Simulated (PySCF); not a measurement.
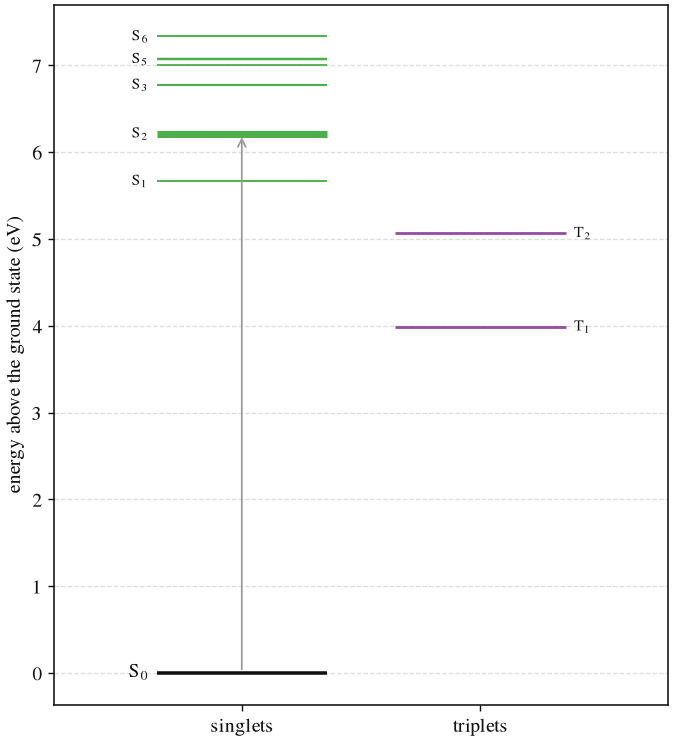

State diagram of C₃H₁₂Si₃, SMILES [SiH3]/C=C\[SiH2]C[SiH3]. Vertical TDDFT excitations, PBE0/def2-SVPD with PySCF 2.14.0, at a GFN2-xTB geometry (no frequency check), gas phase. Triplets in the Tamm-Dancoff approximation; only the lowest 6 singlets and 2 triplets were computed. Thicker singlet lines are brighter; the arrow marks the brightest.

> What is the vertical gap between S1 and T1?

1.68 eV: S1 at 5.67 eV, T1 at 3.99 eV.

> What character does the calculation give T1?

Mainly HOMO → LUMO (84 %).

> What are the energy, strength and character of the state that the arrow marks?

S2 at 6.21 eV (200 nm), f = 0.262, mainly HOMO → LUMO (89 %).

Known limits of this run: the tight-binding geometry is rougher than a DFT one and adds to the error; one conformer of a flexible molecule; core orbitals are frozen in the response.

Cost: the TDDFT PBE0/def2-SVPD run behind this (18 atoms in its input) took 40 s on one thread of Arm Neoverse V1, with a peak memory of 0.92 GiB. The host was shared with other jobs, which can slow a run.
